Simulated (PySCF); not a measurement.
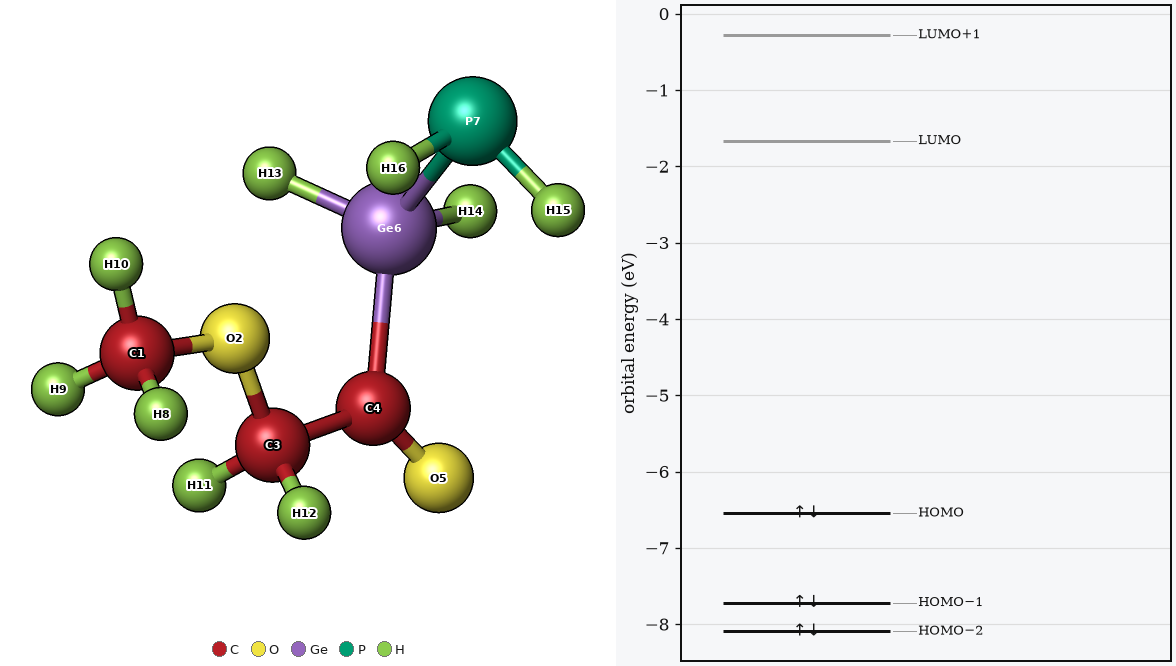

C₃H₉GeO₂P, SMILES COC[C](=O)[GeH2][PH2], singlet. Kohn-Sham orbital energies near the frontier, B3LYP/def2-SVPD with PySCF 2.14.0, at a GFN2-xTB geometry (no frequency check), isolated molecule; empty levels in grey, levels within 0.03 eV side by side.

**Where do the frontier orbitals lie?**

HOMO at −6.54 eV, LUMO at −1.66 eV, 4.88 eV apart.

**On which atoms do HOMO and LUMO mostly sit?**

HOMO: O5 35 %, P7 20 %, C4 15 %. LUMO: C4 37 %, O5 30 %, Ge6 9 % (Löwdin shares).

**List the levels with the atoms that carry most of them (a dash for levels above zero or within 0.03 eV of another, where shares mean little).**

| orbital | energy (eV) | Löwdin shares |
| --- | --- | --- |
| LUMO+1 | −0.28 | Ge6 21 %, P7 20 %, C1 8 % |
| LUMO | −1.66 | C4 37 %, O5 30 %, Ge6 9 % |
| HOMO | −6.54 | O5 35 %, P7 20 %, C4 15 % |
| HOMO−1 | −7.72 | P7 39 %, Ge6 15 %, O5 12 % |
| HOMO−2 | −8.09 | O2 51 %, C1 8 %, C3 8 % |

Note: the tight-binding geometry is rougher than a DFT one and adds to the error; one conformer of a flexible molecule; empty levels above zero depend strongly on the basis.

Time and hardware: the TDDFT B3LYP/def2-SVPD run behind this (16 atoms in its input) took 2.4 min on one thread of Intel Xeon at 2.5 GHz, with a peak memory of 0.96 GiB. The host was shared, so the time is rough.
